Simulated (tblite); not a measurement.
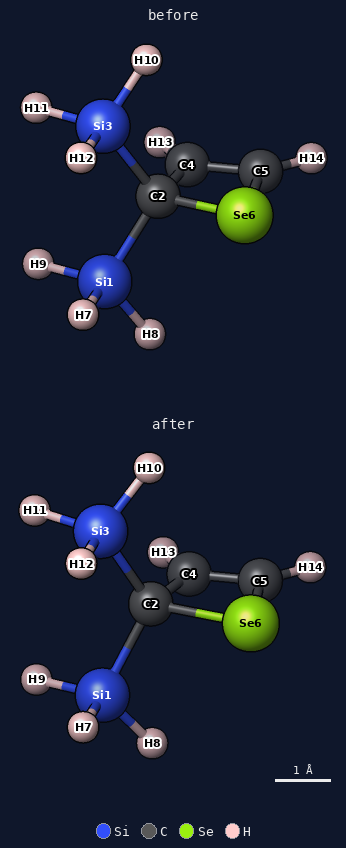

The structure of C3H8SeSi2 before (top) and after (bottom) a relaxation, at one scale.

A ball-and-stick model, seen at a tilt.

Computed with tblite 0.8.0, GFN2-xTB geometry optimisation, gas phase. 

> Summarise the run.

The atom that moves furthest after the best rigid fit is C2 (0.14 Å). By element the largest moves are C 0.14 Å, H 0.13 Å, Se 0.12 Å, Si 0.10 Å. Near-neighbour distances that change, for instance: C2–Se6 1.816 → 2.035 Å, C5–Se6 1.955 → 1.906 Å, Si1–C2 1.856 → 1.904 Å, C4–C5 1.381 → 1.334 Å. Among the angles between lasting bonds that change: C4–C2–Se6 98.9° → 88.6°, C2–C4–C5 95.5° → 104.0°, Si1–C2–Si3 111.9° → 118.1°. Over 36 geometry steps the energy falls by 14.2 kcal/mol.

The GFN2-xTB geometry optimisation behind this (14 atoms in its input) took 0.26 s of wall time on one thread of Arm Neoverse V1, with a peak memory of 0.18 GiB. The host was shared with other jobs, which can slow a run.
